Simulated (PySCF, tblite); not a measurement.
# C4H11AlGe2: geometry, infrared bands and NMR shifts

Wanted: the infrared bands and NMR shifts of C4H11AlGe2 (`C#[C][AlH][C@@H]([GeH3])[CH2][GeH3]`), by calculation.

Computed with tblite 0.8.0 and PySCF 2.14.0, with density-fitted response routines of our own, on a single molecule in the gas phase. Atoms are numbered from 0 throughout.

## Step 1: The molecule as given

18 atoms, charge 0, multiplicity 1; geometry from: force field or distance geometry start.

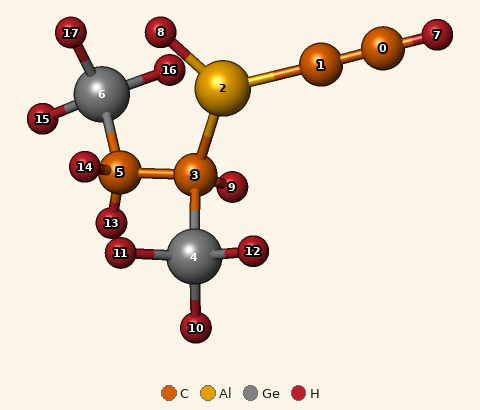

As it starts; carbon orange, aluminium amber, germanium grey, hydrogen red, atoms numbered.

## Step 2: Relaxing the molecule with GFN2-xTB

The job: settings as JSON, then the geometry in Å.

```
{"job": {"kind": "relax", "xc": "GFN2-xTB", "basis": "xTB"}, "charge": 0, "multiplicity": 1}
C      3.759400    -2.052800    -0.469500
C      2.781000    -1.391200    -0.140500
Al     1.257600    -0.341600     0.421200
C     -0.397400    -0.255600    -0.682600
Ge    -1.543900    -1.805400    -0.238500
C     -1.275700     0.926100    -0.336900
Ge    -0.407800     2.638500    -0.597100
H      4.605900    -2.624600    -0.781000
H      1.372600     0.709700     1.637300
H     -0.187600    -0.289000    -1.756000
H     -2.619000    -2.034000    -1.341700
H     -2.316100    -1.369600     1.040100
H     -0.711900    -3.067700     0.064100
H     -2.153400     0.871900    -1.028900
H     -1.555100     0.828300     0.734700
H     -1.517100     3.660300    -0.950200
H      0.710200     2.538500    -1.630200
H      0.189700     3.064700     0.779200
```

On the command line:

```sh
> OMP_NUM_THREADS=1 python probes_run.py task.json out
```

The driver reads the jobs from task.json and runs them one after another.

The log of the run:

```text
step      E/eV     max force
  0    -515.60214    1.464
  1    -515.67437    2.706
  2    -515.78325    1.093
  3    -515.83205    0.471
  4    -515.87997    0.357
  5    -515.89557    0.476
  6    -515.91879    0.368
  7    -515.92969    0.321
  8    -515.94150    0.277
  9    -515.95102    0.248
 10    -515.95848    0.190
 11    -515.96367    0.187
 12    -515.96903    0.209
 13    -515.97434    0.214
 14    -515.97870    0.139
 15    -515.98141    0.117
 16    -515.98309    0.123
 17    -515.98469    0.110
 18    -515.98669    0.142
 19    -515.98899    0.168
 20    -515.99126    0.124
 21    -515.99335    0.111
 22    -515.99558    0.116
 23    -515.99847    0.186
 24    -516.00178    0.183
 25    -516.00440    0.144
 26    -516.00616    0.119
 27    -516.00756    0.098
 28    -516.00881    0.106
 29    -516.00997    0.083
 30    -516.01099    0.085
 31    -516.01195    0.094
 32    -516.01292    0.087
 33    -516.01380    0.075
 34    -516.01444    0.064
 35    -516.01501    0.065
 36    -516.01590    0.110
 37    -516.01739    0.147
 38    -516.01941    0.136
 39    -516.02126    0.110
 40    -516.02243    0.068
 41    -516.02316    0.064
 42    -516.02402    0.096
 43    -516.02527    0.139
 44    -516.02655    0.132
 45    -516.02739    0.070
 46    -516.02780    0.048
 47    -516.02808    0.045
 48    -516.02845    0.082
 49    -516.02902    0.101
 50    -516.02974    0.085
 51    -516.03041    0.064
 52    -516.03091    0.050
 53    -516.03133    0.062
 54    -516.03195    0.085
 55    -516.03288    0.108
 56    -516.03401    0.120
 57    -516.03499    0.082
 58    -516.03578    0.071
 59    -516.03637    0.078
 60    -516.03716    0.068
 61    -516.03804    0.062
 62    -516.03882    0.062
 63    -516.03950    0.057
 64    -516.04027    0.072
 65    -516.04133    0.081
 66    -516.04275    0.089
 67    -516.04422    0.104
 68    -516.04526    0.111
 69    -516.04642    0.093
 70    -516.04744    0.064
 71    -516.04838    0.067
 72    -516.04892    0.051
 73    -516.04939    0.045
 74    -516.04970    0.038
 75    -516.04999    0.049
 76    -516.05030    0.063
 77    -516.05067    0.055
 78    -516.05103    0.041
 79    -516.05134    0.040
 80    -516.05161    0.034
 81    -516.05194    0.049
 82    -516.05247    0.070
 83    -516.05345    0.092
 84    -516.05516    0.113
 85    -516.05761    0.143
 86    -516.06015    0.200
 87    -516.05968    0.174
 88    -516.06343    0.124
 89    -516.06438    0.061
 90    -516.06557    0.098
 91    -516.06636    0.085
 92    -516.06864    0.100
 93    -516.07041    0.090
 94    -516.07188    0.081
 95    -516.07254    0.060
 96    -516.07308    0.058
 97    -516.07374    0.063
 98    -516.07449    0.098
 99    -516.07515    0.059
100    -516.07554    0.071
101    -516.07584    0.041
102    -516.07625    0.040
103    -516.07674    0.074
104    -516.07718    0.056
105    -516.07756    0.135
106    -516.07793    0.043
107    -516.07837    0.068
108    -516.07883    0.040
109    -516.07914    0.037
110    -516.07938    0.043
111    -516.07975    0.063
112    -516.08029    0.063
113    -516.08123    0.110
114    -516.08253    0.131
115    -516.08391    0.104
116    -516.08464    0.075
117    -516.08509    0.089
118    -516.08575    0.064
119    -516.08630    0.035
120    -516.08699    0.050
121    -516.08765    0.070
122    -516.08823    0.065
123    -516.08857    0.039
124    -516.08878    0.031
125    -516.08900    0.031
126    -516.08920    0.038
127    -516.08936    0.032
128    -516.08949    0.028
129    -516.08961    0.038
130    -516.08974    0.037
131    -516.08987    0.025
132    -516.09000    0.027
133    -516.09012    0.022
134    -516.09023    0.027
135    -516.09034    0.023
136    -516.09045    0.022
137    -516.09055    0.023
138    -516.09065    0.029
139    -516.09073    0.027
140    -516.09078    0.017
141    -516.09084    0.017
142    -516.09090    0.021
143    -516.09097    0.023
144    -516.09104    0.023
145    -516.09112    0.021
146    -516.09124    0.025
147    -516.09139    0.029
148    -516.09152    0.024
149    -516.09159    0.016
150    -516.09164    0.015
151    -516.09167    0.019
152    -516.09172    0.021
153    -516.09176    0.019
154    -516.09180    0.015
155    -516.09184    0.012
156    -516.09189    0.014
157    -516.09194    0.016
158    -516.09199    0.019
159    -516.09203    0.016
160    -516.09207    0.011
161    -516.09210    0.010
162    -516.09213    0.012
163    -516.09216    0.021
164    -516.09221    0.026
165    -516.09227    0.023
166    -516.09232    0.014
167    -516.09235    0.012
168    -516.09237    0.013
169    -516.09239    0.012
170    -516.09243    0.013
171    -516.09246    0.011
172    -516.09249    0.010
```

Relaxation path: (not every step is listed)

```csv
step,energy from step 0 (eV),largest force (eV/Å)
0,0.0000,1.4644
1,-0.0722,2.7059
2,-0.1811,1.0934
3,-0.2299,0.4712
4,-0.2778,0.3567
5,-0.2934,0.4760
6,-0.3166,0.3677
7,-0.3276,0.3210
8,-0.3394,0.2775
23,-0.3963,0.1861
38,-0.4173,0.1362
53,-0.4292,0.0616
68,-0.4431,0.1109
83,-0.4513,0.0924
98,-0.4724,0.0984
113,-0.4791,0.1099
128,-0.4873,0.0284
143,-0.4888,0.0233
158,-0.4899,0.0188
167,-0.4902,0.0121
168,-0.4902,0.0132
169,-0.4903,0.0124
170,-0.4903,0.0133
171,-0.4903,0.0107
172,-0.4904,0.0102
```

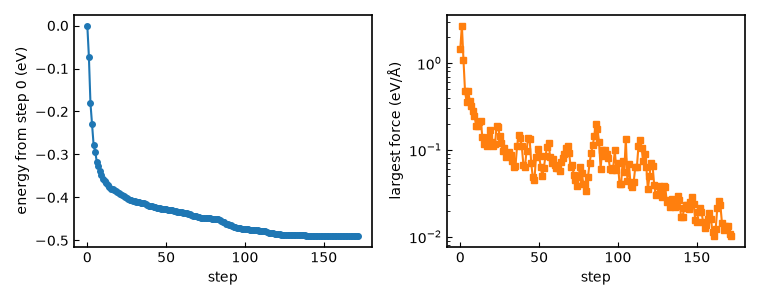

Energy and force, step by step.

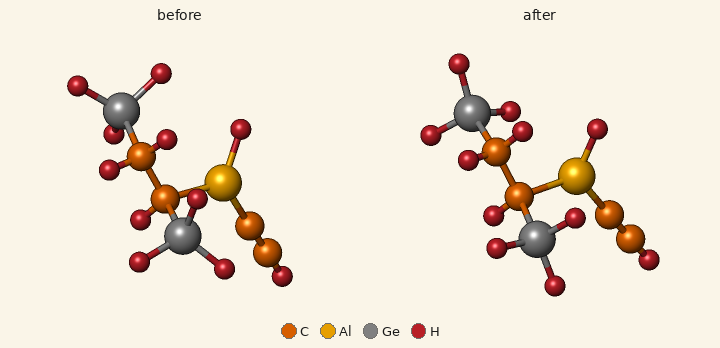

The geometry before (left) and after (right).

Distances of close pairs at the start and the end, largest changes first:

```csv
bond,before (Å),after (Å),change (Å)
Al2–H8,1.612,1.550,-0.061
Ge4–H11,1.556,1.503,-0.053
Ge6–H15,1.549,1.499,-0.050
Ge4–H10,1.557,1.508,-0.049
Ge6–H17,1.560,1.515,-0.045
Ge4–H12,1.542,1.499,-0.043
C5–Ge6,1.937,1.969,+0.031
Ge6–H16,1.526,1.499,-0.026
```

The next job starts from the end point, and lists it.

## Step 3: Harmonic vibrations with GFN2-xTB

The job: settings as JSON, then the geometry in Å.

```
{"job": {"kind": "ir", "xc": "GFN2-xTB", "basis": "xTB"}, "charge": 0, "multiplicity": 1}
C      3.774137    -1.884793    -0.086916
C      2.770116    -1.237096     0.121505
Al     1.157158    -0.220873     0.490170
C     -0.477197    -0.238693    -0.672612
Ge    -1.507383    -1.898751    -0.354179
C     -1.323667     0.984290    -0.282454
Ge    -0.366431     2.625613    -0.797941
H      4.648100    -2.448890    -0.268445
H      0.947149     0.519846     1.835591
H     -0.257461    -0.215257    -1.751620
H     -2.871390    -1.851452    -0.996370
H     -1.760680    -2.102307     1.113158
H     -0.823945    -3.139368    -0.844240
H     -2.321102     0.954091    -0.734949
H     -1.471733     0.997166     0.804271
H     -0.891213     3.902170    -0.212963
H     -0.304751     2.803780    -2.285469
H      1.071533     2.456842    -0.352952
```

The log of the run:

```text
mode    cm-1     km/mol
  1      -8.6      0.26
  2      55.4      1.20
  3      61.2      0.61
  4      71.8      1.91
  5      99.0      0.78
  6     118.9      0.51
  7     130.9      1.41
  8     149.1      1.11
  9     161.9      4.38
 10     172.1      1.01
 11     231.8     20.15
 12     387.7    114.49
 13     414.6      6.24
 14     441.8     21.55
 15     473.8     91.31
 16     502.2     85.63
 17     533.5    107.99
 18     571.5     80.20
 19     623.6     36.95
 20     656.5    302.75
 21     686.7     21.93
 22     690.4     29.82
 23     701.3    246.87
 24     766.1    641.38
 25     771.4    445.76
 26     787.5     44.94
 27     841.8     63.67
 28     845.3    119.26
 29     868.2     33.11
 30     869.2    220.24
 31     948.7     40.97
 32    1008.2      5.37
 33    1070.1     66.43
 34    1181.2     11.22
 35    1243.3      1.57
 36    1437.8      2.15
 37    1744.9    264.60
 38    1872.3    207.59
 39    1907.1    258.30
 40    1997.2     97.63
 41    2001.9    849.24
 42    2035.3    323.13
 43    2045.5    682.33
 44    2120.6     54.45
 45    2818.0     50.34
 46    2878.9     43.11
 47    2900.8     30.03
 48    3312.0      8.23
```

Which atoms move in the most intense modes:

```csv
cm⁻¹,km/mol,atoms
656,302.8,"H8 34 %, Al2 24 %"
766,641.4,"H16 20 %, H15 18 %, H17 18 %"
771,445.8,"H13 16 %, C5 15 %, H14 12 %"
1745,264.6,H8 96 %
1907,258.3,"H10 60 %, H11 22 %, H12 17 %"
2002,849.2,"H15 33 %, H16 24 %, H11 16 %, H17 12 %"
2035,323.1,"H12 70 %, H11 21 %"
2046,682.3,"H16 52 %, H15 41 %"
```

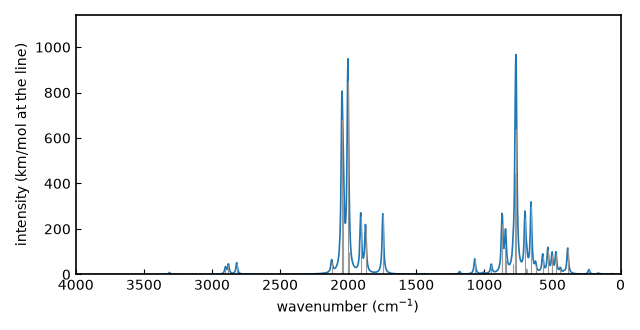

The infrared spectrum from these modes, unscaled. Lines are broadened to a width of 14 cm⁻¹ (Lorentzian).

## Step 4: Nuclear shieldings: PBE0/pcSseg-1

Settings changed since step 3:

```diff
@@ -1,2 +1,2 @@
-{"job": {"kind": "ir", "xc": "GFN2-xTB", "basis": "xTB"}, "charge": 0, "multiplicity": 1}
+{"job": {"kind": "nmr", "xc": "PBE0", "basis": "pcSseg-1"}, "charge": 0, "multiplicity": 1}
 C      3.774137    -1.884793    -0.086916
```

Method: GIAO PBE0/pcSseg-1 NMR shielding, non-relativistic, gas phase.

The log of the run:

```text
coarse grid: 69096 points
cycle   1  E = -4553.9540936935  dE = -9.606e-01  |g| = 1.260e+00  |ddm| = 4.105e+00
cycle   2  E = -4553.8866291423  dE =  6.746e-02  |g| = 1.293e+00  |ddm| = 1.448e+00
cycle   3  E = -4554.0760413757  dE = -1.894e-01  |g| = 2.102e-01  |ddm| = 9.313e-01
cycle   4  E = -4554.0836573200  dE = -7.616e-03  |g| = 1.228e-01  |ddm| = 2.488e-01
cycle   5  E = -4554.0871196548  dE = -3.462e-03  |g| = 3.173e-02  |ddm| = 9.564e-02
cycle   6  E = -4554.0873821357  dE = -2.625e-04  |g| = 5.027e-03  |ddm| = 2.982e-02
cycle   7  E = -4554.0873880829  dE = -5.947e-06  |g| = 1.085e-03  |ddm| = 5.766e-03
final grid: 141896 points
cycle   8  E = -4554.0873907217  dE = -9.044e-09  |g| = 1.218e-03  |ddm| = 2.618e-03
cycle   9  E = -4554.0873905004  dE =  2.213e-07  |g| = 1.604e-03  |ddm| = 2.186e-03
cycle  10  E = -4554.0873909869  dE = -4.865e-07  |g| = 3.421e-04  |ddm| = 1.223e-03
cycle  11  E = -4554.0873910156  dE = -2.872e-08  |g| = 5.503e-05  |ddm| = 2.459e-04
cycle  12  E = -4554.0873910163  dE = -7.130e-10  |g| = 1.039e-05  |ddm| = 5.882e-05
converged SCF energy = -4554.0873910163

GIAO shielding tensors (ppm)
atom      isotropic    diamagn.    paramagn.     s11        s22        s33       span
  0 C       78.354     260.646    -182.292     -8.529     -5.506    249.096    257.625
  1 C       88.578     252.864    -164.286    -11.158     -8.426    285.317    296.475
  2 Al     335.185     797.434    -462.249    266.157    366.724    372.674    106.516
  3 C      174.313     254.519     -80.206    156.559    172.121    194.259     37.700
  4 Ge    1565.987    2755.566   -1189.579   1455.377   1527.764   1714.819    259.442
  5 C      173.905     250.195     -76.291    158.338    169.450    193.926     35.589
  6 Ge    1517.043    2755.728   -1238.686   1376.737   1488.869   1685.521    308.784
  7 H       29.599      32.691      -3.092     24.384     24.555     39.859     15.476
  8 H       26.915      29.980      -3.065     24.012     25.562     31.171      7.159
  9 H       30.742      33.267      -2.525     25.174     31.500     35.552     10.378
 10 H       28.033      29.159      -1.126     21.398     23.101     39.601     18.204
 11 H       28.243      29.449      -1.205     21.767     23.743     39.220     17.452
 12 H       27.924      29.328      -1.405     20.622     22.982     40.166     19.544
 13 H       30.230      30.574      -0.345     23.458     30.495     36.735     13.277
 14 H       30.117      31.651      -1.534     24.972     30.072     35.306     10.334
 15 H       27.586      28.415      -0.828     20.590     21.585     40.584     19.994
 16 H       28.022      29.225      -1.202     21.695     23.167     39.205     17.510
 17 H       28.820      29.561      -0.741     22.216     25.677     38.568     16.351
```

Wall time 84 s (1 thread of Arm Neoverse V2, shared host); peak memory 1 GiB.

The references, computed at this level on geometries of the same kind, shield at (ppm): 1H TMS 31.72, 13C TMS 186.9, 73Ge GeMe4 1331, 27Al AlH4- 490.0. Their shielding less the atom's gives the shift. The references are single molecules in the gas phase. Shifts against hydride references such as AlH4− lie on their own scale. Atoms listed in one row are averaged.

```csv
atoms,environment,σ (ppm),δ (ppm)
C0,terminal alkyne carbon,78.4,108.6
C1,alkyne carbon,88.6,98.3
C5,sp3 CH2 bonded to Ge,173.9,13.0
C3,sp3 CH bonded to Al and Ge,174.3,12.6
H8,hydrogen on an aluminium bonded to 2 C,26.91,4.80
"H10, H11, H12",hydrogen on a germanium bonded to C,28.07,3.65
"H15, H16, H17",hydrogen on a germanium bonded to C,28.14,3.57
H7,hydrogen on a terminal alkyne carbon,29.60,2.12
H14,hydrogen on an sp3 CH2 bonded to Ge,30.12,1.60
H13,hydrogen on an sp3 CH2 bonded to Ge,30.23,1.49
H9,hydrogen on an sp3 CH bonded to Al and Ge,30.74,0.97
Al2,"aluminium bonded to 2 C, H",335.2,154.8
Ge6,"germanium bonded to C, 3 H",1517,-186
Ge4,"germanium bonded to C, 3 H",1566,-235
```

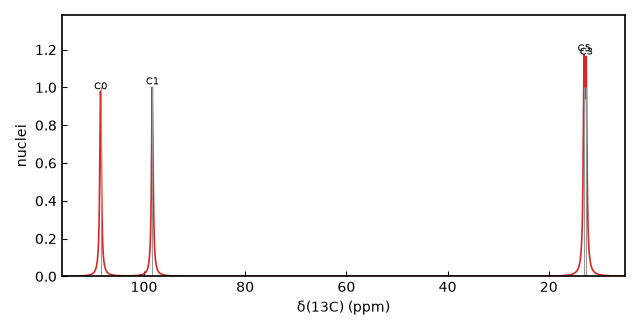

13C lines at the computed shifts, without couplings. Lines are broadened to a width of 0.38 ppm (Lorentzian).

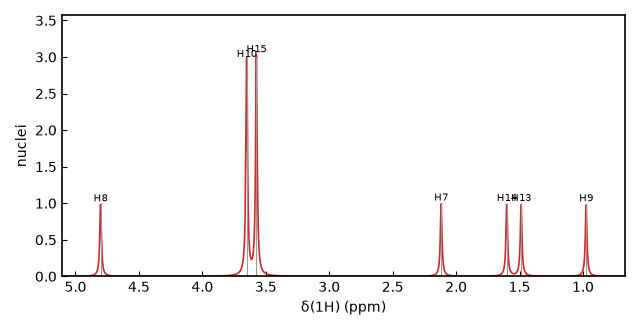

1H lines at the computed shifts, without couplings. Lines are broadened to a width of 0.02 ppm (Lorentzian).

The run also stored atomic charges by several schemes (e):

```csv
atoms,Mulliken,IAO,Hirshfeld,ESP fit
C0,-0.13,-0.18,-0.09,-0.17
C1,-0.24,-0.37,-0.23,-0.51
Al2,0.88,0.84,0.50,0.98
C3,-0.86,-0.66,-0.24,-0.51
Ge4,0.24,0.46,0.29,0.33
C5,-0.43,-0.47,-0.15,-0.05
Ge6,0.24,0.49,0.31,0.16
```

Hirshfeld charges:

C0 -0.09; C1 -0.23; Al2 0.50; C3 -0.24; Ge4 0.29; C5 -0.15; Ge6 0.31; H7 0.10; H8 -0.16; H9 0.03; H10 -0.07; H11 -0.08; H12 -0.07; H13 0.03; H14 0.03; H15 -0.07; H16 -0.07; H17 -0.07

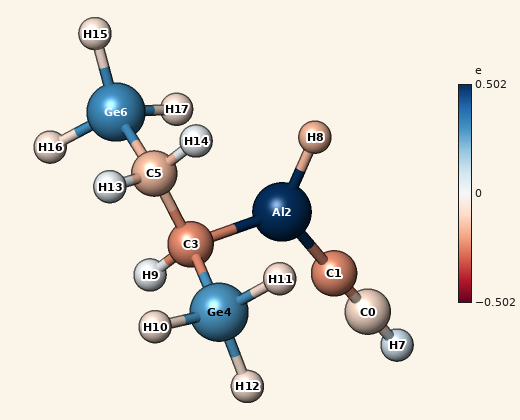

Hirshfeld charges, as colours on the atoms.

Mayer bond orders: C0–C1 2.44, C1–Al2 0.95, Al2–C3 0.77, C3–Ge4 0.91, C3–C5 0.95, C5–Ge6 0.93.

The fields below are evaluated on a grid from the run's orbitals.

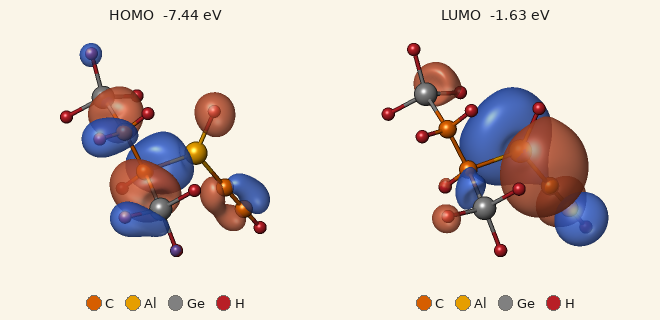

Frontier orbitals at PBE0/pcSseg-1; each surface holds 70 % of the orbital's density, blue and red mark the sign.

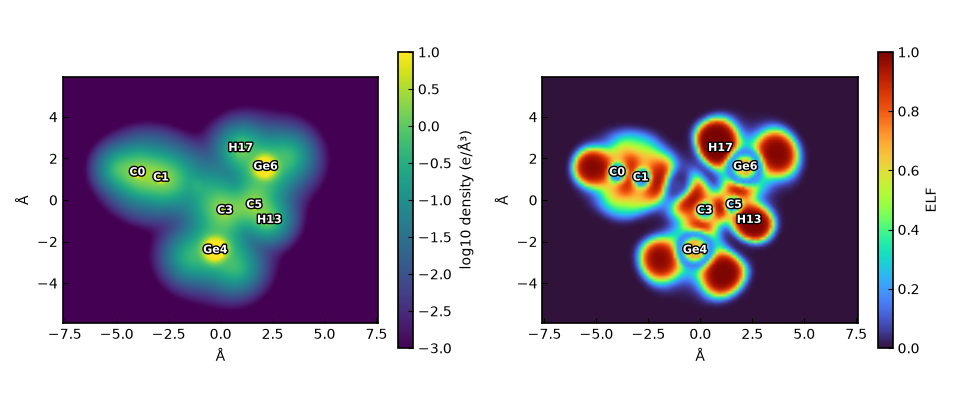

Density (left) and ELF (right) in a plane through or near 8 of the atoms.

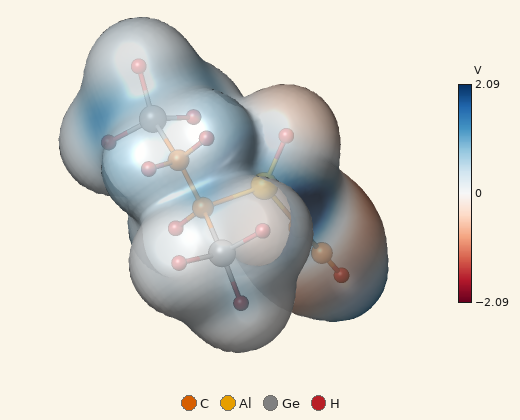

The potential that a unit positive charge feels on the 0.002 e/bohr³ surface, from -0.82 V near C1 to 2.09 V near Al2.

## Step 5: Outcome

| quantity | value |
| --- | --- |
| strongest single infrared mode (GFN2-xTB) | 2002 cm⁻¹, 849 km/mol |
| zero-point energy (GFN2-xTB) | 68.9 kcal/mol |
| 13C shifts against TMS (PBE0/pcSseg-1) | 108.6, 98.3, 13.0, 12.6 ppm |
| 1H shifts against TMS (PBE0/pcSseg-1, means over atoms taken as alike) | 4.80, 3.65, 3.57, 2.12, 1.60, 1.49, 0.97 ppm |
| 27Al shifts against AlH4- (PBE0/pcSseg-1) | 154.8 ppm |
| 73Ge shifts against GeMe4 (PBE0/pcSseg-1) | -186, -235 ppm |
| surface potential, least and greatest | -0.82 V and 2.09 V |

What this shows: Relaxing lowered the energy by 0.490 eV in 172 steps; the close pair that moved most is Al2–H8, from 1.612 to 1.550 Å. The lowest mode is slightly imaginary (9i cm⁻¹), a soft motion within the noise of the Hessian, so the minimum is not strictly shown. The strongest single mode, at 2002 cm⁻¹, is carried by H15, H16, H11, H17. GFN2-xTB is a fitted tight-binding method: band positions and strengths are rough. Its intensities can rank the bands wrongly. At PBE0/pcSseg-1, counted by nearest atom on the grid, the HOMO lies on C3 32 %; Al2 8 %, the LUMO on Al2 39 %; C0, C1 about 11 % each. Spin-orbit coupling is left out, which matters for shieldings and couplings at and beside the heavy atoms.
